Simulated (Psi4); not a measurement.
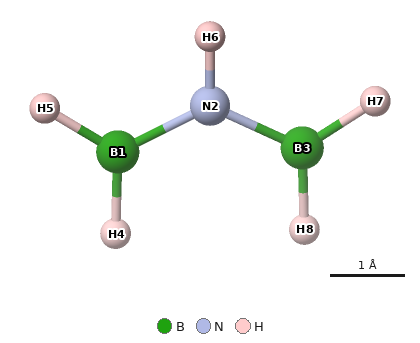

Figure 1. The structure as given in the input (ball-and-stick view, seen at an oblique angle; atoms are numbered from 1 in the order of the input). Bond lengths as drawn: B–H 1.19 to 1.20 Å, B–N 1.42 Å and H–N 1.01 Å.

# Single-point calculation of B2NH5

- system: B2NH5, SMILES BNB
- method: OMP2.5/6-31G*, RHF, DKH3 (Psi4 1.11)

The geometry comes from this level: PBE0-D4/def2-TZVP.

Input file (job.py)
```python
import psi4

psi4.set_memory(1600000000)
psi4.set_num_threads(1)
psi4.core.set_output_file('output.dat', False)

geom = psi4.geometry("""
0 1
B     -1.56507118     1.23758164    -1.31014712
N      0.49132879     0.71374956     0.32276522
B      1.31373760    -1.72135153     1.07279752
H     -2.73896905    -0.49397441    -2.15447675
H     -2.07454134     3.38487743    -1.80298770
H      1.45697884     2.21003470     1.01383807
H      3.08327714    -1.91656024     2.46722643
H      0.20730296    -3.52263847     0.28515967
units bohr
no_reorient
no_com
""")

options = {'scf_type': 'df', 'mp_type': 'df', 'qc_module': 'fnocc', 'relativistic': 'dkh', 'dkh_order': 3}
psi4.set_options(options)

e, wfn = psi4.energy("omp2.5/6-31G*", return_wfn=True)
print(f'total energy {e:.8f} hartree = {e * 27.211386:.5f} eV')
```

Machine: 1 thread of Intel Xeon @ 2.50GHz (Skylake/Cascade Lake), 192 GiB of memory available, shared host.

Command:
```bash
python job.py
```

What the run reported

```tsv
quantity	value
outcome	refused by the program
```

Diagnosis

Settings chosen away from the usual ones: qc_module set to fnocc. The program refused the input: “psi4.driver.p4util.exceptions.MissingMethodError: Method=omp2.5 is not available for any derivative level under conditions MP_TYPE=DF, REFERENCE=RHF, FREEZE_CORE=FALSE, QC_MODULE=FNOCC. See Or did you mean? omp2 mp2.5 mp25”

The Psi4 run behind this (8 atoms in its input) lasted 1.6 s of wall time on one thread of Intel Xeon Platinum 8259CL (Skylake/Cascade Lake). The machine was shared with other jobs, which can slow a run.
